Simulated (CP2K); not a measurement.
# SiNH4 (SMILES [NH][SiH3]): UB3LYP/6-31G(d) (spherical functions)

Aim: the vertical doublet–quartet gap of SiNH4 at UB3LYP/6-31G* (spherical functions), from 2 runs. 

The results are computed with CP2K 2026.2.

4 further runs of the same task are left out: 2 that didn't finish, 2 set aside as unsound or not needed.

## (1) The system as given

The species is SiNH4 (6 atoms), meant as a doublet with charge 0. As SMILES, `[NH][SiH3]`. Geometry: relaxed at PBE0-D4/def2-TZVP.

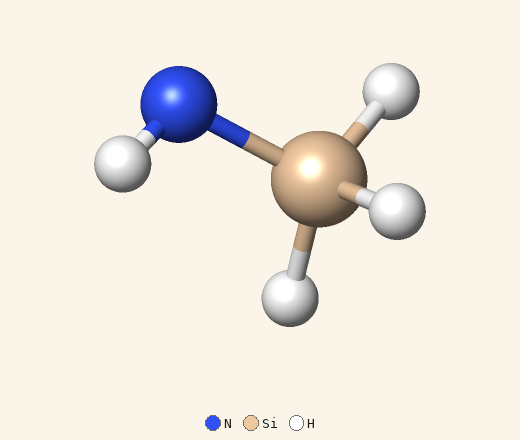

The structure, seen from a chosen angle (nitrogen blue, silicon light orange, hydrogen white).

## (2) A single-point energy at UB3LYP/6-31G(d) (spherical functions)

Input file gas.inp:

```
&GLOBAL
   PROJECT_NAME gas
   RUN_TYPE ENERGY
   PRINT_LEVEL MEDIUM
&END GLOBAL

&FORCE_EVAL
   METHOD QS
   &DFT
      BASIS_SET_FILE_NAME ./6_31gs.basis
      POTENTIAL_FILE_NAME POTENTIAL
      MULTIPLICITY 2
      LSD T
      &QS
         METHOD GAPW
         EPS_DEFAULT 1.0E-10
      &END QS
      &MGRID
         CUTOFF 280
         REL_CUTOFF 50
         NGRIDS 4
      &END MGRID
      &POISSON
         PERIODIC NONE
         POISSON_SOLVER MULTIPOLE
      &END POISSON
      &SCF
         SCF_GUESS ATOMIC
         EPS_SCF 1.0E-06
         MAX_SCF 60
         ADDED_MOS 3
         &DIAGONALIZATION
            ALGORITHM STANDARD
         &END DIAGONALIZATION
         &MIXING
            METHOD DIRECT_P_MIXING
            ALPHA 0.4
         &END MIXING
      &END SCF
      &XC
         &XC_FUNCTIONAL
            &HYB_GGA_XC_B3LYP
            &END HYB_GGA_XC_B3LYP
         &END XC_FUNCTIONAL
         &HF
            FRACTION 0.2
            &SCREENING
               EPS_SCHWARZ 1.0E-10
            &END SCREENING
            &MEMORY
               MAX_MEMORY 1050
            &END MEMORY
         &END HF
      &END XC
      &PRINT
         &MOMENTS
            PERIODIC F
            REFERENCE COM
            MAX_MOMENT 1
         &END MOMENTS
         &MO ON
            ENERGIES T
            OCCUPATION_NUMBERS T
            NDIGITS 6
            &EACH
               QS_SCF 0
            &END EACH
            ADD_LAST NUMERIC
         &END MO
         &LOWDIN ON
         &END LOWDIN
         &HIRSHFELD OFF
         &END HIRSHFELD
      &END PRINT
   &END DFT
   &SUBSYS
      &CELL
         ABC 9.2 10.1 9
         PERIODIC NONE
      &END CELL
      &COORD
         N      0.592100    -0.835200     0.909500
         Si    -0.203700     0.347600    -0.110000
         H      0.922800    -1.640700     0.372700
         H     -1.310600    -0.282300    -0.885500
         H      0.789500     0.911800    -1.068900
         H     -0.748100     1.434800     0.736200
      &END COORD
      &TOPOLOGY
         &CENTER_COORDINATES
         &END CENTER_COORDINATES
      &END TOPOLOGY
      &KIND N
         BASIS_SET 6-31Gs
         POTENTIAL ALL
         LEBEDEV_GRID 194
         RADIAL_GRID 100
      &END KIND
      &KIND Si
         BASIS_SET 6-31Gs
         POTENTIAL ALL
         LEBEDEV_GRID 194
         RADIAL_GRID 100
      &END KIND
      &KIND H
         BASIS_SET 6-31Gs
         POTENTIAL ALL
         LEBEDEV_GRID 194
         RADIAL_GRID 100
      &END KIND
   &END SUBSYS
&END FORCE_EVAL
```

Command:

```sh
OMP_NUM_THREADS=1 cp2k.psmp -i gas.inp -o gas.out
```

Output:

```text
CP2K| version string:                                       CP2K version 2026.2
[...]
 GLOBAL| Method name                                                        CP2K
[...]
 GLOBAL| Run type                                                         ENERGY
[...]
 DFT| Spin unrestricted (spin-polarized) Kohn-Sham calculation               UKS
 DFT| Multiplicity                                                             2
[...]
 DFT| Charge                                                                   0
[...]
 FUNCTIONAL| HYB_GGA_XC_B3LYP:
[...]
 QS| Method:                                                                GAPW
[...]
 QS| Density cutoff [a.u.]:                                                140.0
[...]
 QS| Relative density cutoff [a.u.]:                                        25.0
[...]
                             - Atoms:                                          6
[...]
                             - Spherical basis functions:                     40
[...]
 Number of electrons:                                                         13
[...]
     1 P_Mix/Diag. 0.40E+00    4.8     0.24930898      -346.6409857857 -3.47E+02
[...]
    16 DIIS/Diag.  0.20E-06    3.2     0.00000058      -346.5800358172 -6.82E-12
  *** SCF run converged in    16 steps ***
[...]
  Overlap energy of the core charge distribution:               0.00000023835544
  Self energy of the core charge distribution:               -179.10187982338971
  Core Hamiltonian energy:                                   -167.25881496026511
  Hartree energy:                                              53.03935101067291
  Exchange-correlation energy:                                 -7.89578436785625
  Hartree-Fock Exchange energy:                                -5.67471343899922
[...]
  Ideal and single determinant S**2 :                    0.750000       0.753321
[...]
                     Mulliken Population Analysis
 #  Atom  Element  Kind  Atomic population (alpha,beta) Net charge  Spin moment
       1     N        1         4.272753     3.286670    -0.559423     0.986083
       2     Si       2         6.746619     6.798448     0.454933    -0.051829
       3     H        3         0.326120     0.359918     0.313963    -0.033798
       4     H        3         0.558710     0.514165    -0.072875     0.044545
       5     H        3         0.562186     0.505334    -0.067520     0.056852
       6     H        3         0.533612     0.535465    -0.069078    -0.001853
 # Total charge and spin       13.000000    12.000000     0.000000     1.000000
[...]
  Dipole moment [Debye]
    X= -0.3719362E-01 Y= -0.4449410E+00 Z= -0.1523891E+01  Total=      1.5879549
 ENERGY| Total FORCE_EVAL ( QS ) energy [hartree]           -346.580035817163605
[...]
```

It took 56 s on 1 thread of Intel Xeon at 2.70GHz, shared host; peak memory 0.68 GiB.

## (3) The quartet at the same level

Input file run.inp:

```
&GLOBAL
    PROJECT_NAME run
    RUN_TYPE ENERGY
    PRINT_LEVEL MEDIUM
&END

&FORCE_EVAL
    METHOD QS
    &DFT
        BASIS_SET_FILE_NAME ./6_31gs.basis
        POTENTIAL_FILE_NAME POTENTIAL
        CHARGE 0
        MULTIPLICITY 4
        UKS T
        &QS
            METHOD GAPW
            EPS_DEFAULT 1.0E-10
        &END
        &MGRID
            CUTOFF 280
            REL_CUTOFF 50
            NGRIDS 4
        &END
        &POISSON
            PERIODIC NONE
            POISSON_SOLVER MULTIPOLE
        &END
        ! SCF settings
        &SCF
            SCF_GUESS ATOMIC
            EPS_SCF 1.0E-07
            MAX_SCF 60
            ADDED_MOS 3
            &DIAGONALIZATION
                ALGORITHM STANDARD
            &END
            &MIXING
                METHOD DIRECT_P_MIXING
                ALPHA 0.4
            &END
        &END
        &XC
            &XC_FUNCTIONAL
                &HYB_GGA_XC_B3LYP
                &END
            &END
            ! exact exchange
            &HF
                FRACTION 0.2
                &SCREENING
                    EPS_SCHWARZ 1.0E-10
                    SCREEN_ON_INITIAL_P F
                &END
                &INTERACTION_POTENTIAL
                    POTENTIAL_TYPE COULOMB
                &END
                &MEMORY
                    MAX_MEMORY 1050
                &END
            &END
        &END
        &PRINT
            &MOMENTS
                PERIODIC F
                REFERENCE COM
                MAX_MOMENT 1
            &END
            &MO ON
                ENERGIES T
                OCCUPATION_NUMBERS T
                NDIGITS 6
                &EACH
                    QS_SCF 0
                &END
                ADD_LAST NUMERIC
            &END
            &LOWDIN ON
            &END
            &HIRSHFELD OFF
            &END
        &END
    &END
    &SUBSYS
        ! vacuum box
        &CELL
            ABC [angstrom] 9.2 10.1 9
            PERIODIC NONE
        &END
        &COORD
            N      0.592100    -0.835200     0.909500
            Si    -0.203700     0.347600    -0.110000
            H      0.922800    -1.640700     0.372700
            H     -1.310600    -0.282300    -0.885500
            H      0.789500     0.911800    -1.068900
            H     -0.748100     1.434800     0.736200
        &END
        &TOPOLOGY
            &CENTER_COORDINATES
            &END
        &END
        &KIND N
            BASIS_SET 6-31Gs
            POTENTIAL ALL
            LEBEDEV_GRID 194
            RADIAL_GRID 100
        &END
        &KIND Si
            BASIS_SET 6-31Gs
            POTENTIAL ALL
            LEBEDEV_GRID 194
            RADIAL_GRID 100
        &END
        &KIND H
            BASIS_SET 6-31Gs
            POTENTIAL ALL
            LEBEDEV_GRID 194
            RADIAL_GRID 100
        &END
    &END
&END
```

Command:

```sh
OMP_NUM_THREADS=1 cp2k.psmp run.inp > run.out
```

Output:

```text
CP2K| version string:                                       CP2K version 2026.2
[...]
 GLOBAL| Method name                                                        CP2K
[...]
 GLOBAL| Run type                                                         ENERGY
[...]
 DFT| Spin unrestricted (spin-polarized) Kohn-Sham calculation               UKS
 DFT| Multiplicity                                                             4
[...]
 DFT| Charge                                                                   0
[...]
 FUNCTIONAL| HYB_GGA_XC_B3LYP:
[...]
 QS| Method:                                                                GAPW
[...]
 QS| Density cutoff [a.u.]:                                                140.0
[...]
 QS| Relative density cutoff [a.u.]:                                        25.0
[...]
                             - Atoms:                                          6
[...]
                             - Spherical basis functions:                     40
[...]
 Number of electrons:                                                         14
[...]
     1 P_Mix/Diag. 0.40E+00    4.6     0.63509988      -346.7631862057 -3.47E+02
[...]
    22 DIIS/Diag.  0.39E-07    3.8     0.00000009      -346.3393442929 -5.68E-14
  *** SCF run converged in    22 steps ***
[...]
  Overlap energy of the core charge distribution:               0.00000023835544
  Self energy of the core charge distribution:               -179.10187982338971
  Core Hamiltonian energy:                                   -167.26832923908057
  Hartree energy:                                              53.20048952025481
  Exchange-correlation energy:                                 -7.81478097906901
  Hartree-Fock Exchange energy:                                -5.65003548818750
[...]
  Ideal and single determinant S**2 :                    3.750000       3.758048
[...]
                     Mulliken Population Analysis
 #  Atom  Element  Kind  Atomic population (alpha,beta) Net charge  Spin moment
       1     N        1         4.336993     2.710712    -0.047706     1.626281
       2     Si       2         7.601003     6.665205    -0.266208     0.935798
       3     H        3         0.456984     0.297910     0.245105     0.159074
       4     H        3         0.549652     0.416990     0.033358     0.132661
       5     H        3         0.549630     0.422087     0.028283     0.127543
       6     H        3         0.505738     0.487095     0.007167     0.018643
 # Total charge and spin       14.000000    11.000000     0.000000     3.000000
[...]
  Dipole moment [Debye]
    X=  0.9192180E+00 Y= -0.1522226E+01 Z=  0.6750416E+00  Total=      1.9020557
 ENERGY| Total FORCE_EVAL ( QS ) energy [hartree]           -346.339344292944418
[...]
```

It took 84 s on 1 thread of Intel Xeon at 2.70GHz, shared host; peak memory 0.68 GiB.

## (4) Results

At UB3LYP/6-31G* (spherical functions):

| quantity | value |
| --- | --- |
| doublet: total energy | -346.58004 Eh |
| doublet: dipole moment | 1.59 D |
| doublet: HOMO energy (highest over α and β) | -7.43 eV |
| doublet: LUMO energy (lowest over α and β) | -3.49 eV |
| doublet: ⟨S²⟩ | 0.753 |
| quartet: total energy | -346.33934 Eh |
| quartet: dipole moment | 1.90 D |
| quartet: HOMO energy (highest over α and β) | -1.60 eV |
| quartet: ⟨S²⟩ | 3.758 |
| vertical energy of the quartet above the doublet | 6.550 eV |

**Reading.** At this shape the quartet lies 6.55 eV (151 kcal/mol) above the doublet.
